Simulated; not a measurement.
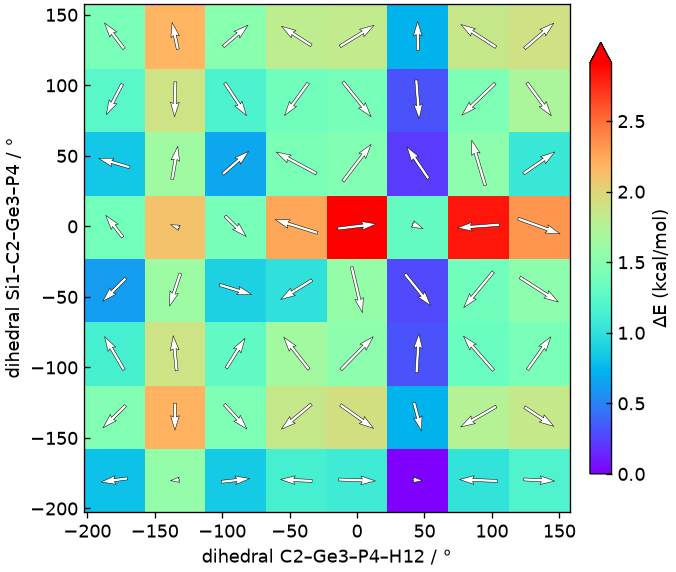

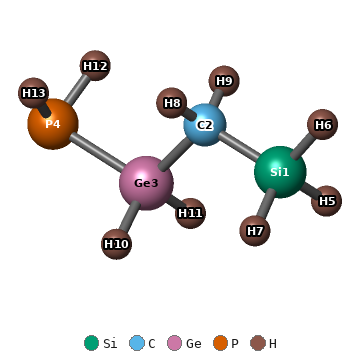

Energy landscape of CH9GePSi, SMILES [SiH3][CH2][GeH2][PH2]. First axis: dihedral C2–Ge3–P4–H12. Second axis: dihedral Si1–C2–Ge3–P4. Nothing is relaxed (all other coordinates rigid). Grid: 8 × 8 points. Energies are in kcal/mol, from the lowest grid point. Computed with RKS PBE-D4/def2-SVP.

The picture shows one coloured cell a grid point, arrows along the force (downhill), their lengths compressed, one colour for all values above the top of the scale. The second picture is the structure at the lowest point.

**Describe this landscape.**

The lowest grid point is at dihedral C2–Ge3–P4–H12 = 45°, dihedral Si1–C2–Ge3–P4 = −180°. Some other grid points that lie below all their computed neighbours, which need not make them true minima: dihedral C2–Ge3–P4–H12 = 45°, dihedral Si1–C2–Ge3–P4 = 45° (0.22 kcal/mol higher); dihedral C2–Ge3–P4–H12 = 45°, dihedral Si1–C2–Ge3–P4 = −45° (0.27 kcal/mol higher); dihedral C2–Ge3–P4–H12 = −180°, dihedral Si1–C2–Ge3–P4 = −45° (0.63 kcal/mol higher). The highest grid point, dihedral C2–Ge3–P4–H12 = 0°, dihedral Si1–C2–Ge3–P4 = 0°, lies 2.91 kcal/mol above the lowest.

Grid values (kcal/mol):

```
dihedral Si1–C2–Ge3–P4 ↓, dihedral C2–Ge3–P4–H12 →  −180  −135   −90   −45     0    45    90   135
                                               135  1.42  2.18  1.51  1.80  1.82  0.72  1.86  1.91
                                                90  1.25  1.89  1.17  1.38  1.40  0.31  1.45  1.71
                                                45  0.84  1.64  0.67  1.43  1.47  0.22  1.53  1.05
                                                 0  1.38  2.11  1.41  2.24  2.91  1.30  2.83  2.33
                                               −45  0.63  1.63  0.89  1.00  1.58  0.27  1.37  1.53
                                               −90  1.13  1.89  1.28  1.66  1.53  0.31  1.34  1.42
                                              −135  1.47  2.19  1.45  1.86  1.93  0.73  1.75  1.85
                                              −180  0.80  1.57  0.84  1.13  1.09  0.00  1.02  1.18
```

The whole map (64 points run) took 17 min on 1 thread of Intel(R) Xeon(R) Processor @ 2.50GHz (Skylake/Cascade Lake), on a shared host.
